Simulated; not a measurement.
# Charge states of Li_C in C

Li on a C site (Li_C) in C (Fd3̄m), in a supercell of 128 atoms. The energies are PBEsol results of an electronic-structure code. Formation energies are given with chemical potentials of the pure elements. The solid line is the lowest formation energy, dotted lines continue each charge state, and the slope is the charge.

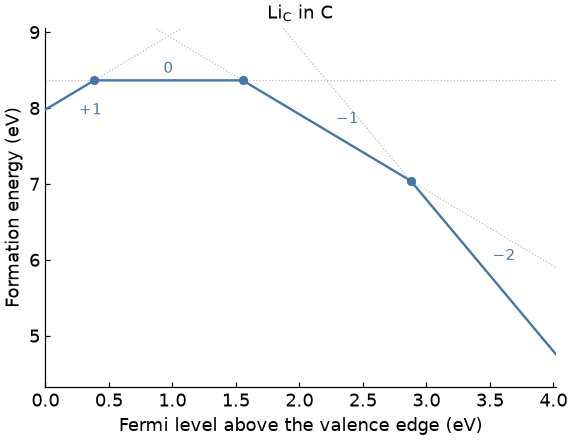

From the valence edge to the conduction edge the lowest charge state goes +1 → 0 → −1 → −2. The transition levels are ε(+1/0) = 0.38 eV, ε(0/−1) = 1.55 eV and ε(−1/−2) = 2.88 eV above the valence edge.

| charge state | formation energy at the valence edge (eV) | at the conduction edge (eV) |
| --- | --- | --- |
| +1 | 7.98 | 12.00 |
| 0 | 8.36 | 8.36 |
| −1 | 9.92 | 5.90 |
| −2 | 12.79 | 4.75 |

Charge states from +1 to −2 were run. The corrections for finite cell size reach 1.61 eV. The gap of 4.02 eV is that of PBEsol, which is as a rule too small; with a hybrid functional levels can move by an eV or more too. The chemical potential of Li is that of the pure element; where a compound with the host's elements holds it more firmly, the true limit is lower, which raises all these energies alike and leaves the levels alone.

Unless a measurement is named, the values are calculated.

Measured cost of this study's runs, whether or not they are used above, all on 4 threads of Arm Neoverse V1, shared host:

| run | level | formula | atoms | charge | k-mesh | cutoff | runs | wall time |
| --- | --- | --- | --- | --- | --- | --- | --- | --- |
| relaxation of atoms | PBEsol, spin-polarised | LiC127 | 128 | -2 to +1 | 1×1×1 | 420 eV | 5 | 3.8 to 14 min each |
| relaxation of atoms | PBEsol | LiC127 | 128 | -1 to +1 | 1×1×1 | 420 eV | 2 | 2.6 to 4 min each |
| relaxation of atoms and bands | PBEsol | C | 2 | 0 | 4×4×4 | 420 eV | 1 | 0.65 s |
| SCF and fields at the nuclei, from a saved state | PBEsol, spin-polarised | LiC127 | 128 | -2 to +1 | 2×2×2 | 420 eV | 5 | 3.6 to 6.2 min each |
| SCF, from a saved state | PBEsol, spin-polarised | LiC127 | 128 | 0 | 2×2×2 | 420 eV | 5 | 3.7 to 6.7 min each |
| SCF, from a saved state | PBEsol | LiC127 | 128 | -1 to +1 | 2×2×2 | 420 eV | 2 | 2.4 min each |
| SCF and bands | PBEsol | C | 2 | 0 | 8×8×8 | 420 eV | 1 | 0.64 s |
| place-levels (post-processing) | PBEsol | LiC127 | 128 | 0 | – | – | 1 | 1.3 s |

Each time is that of one step. Some steps read the files of earlier runs, which need not all be listed here.
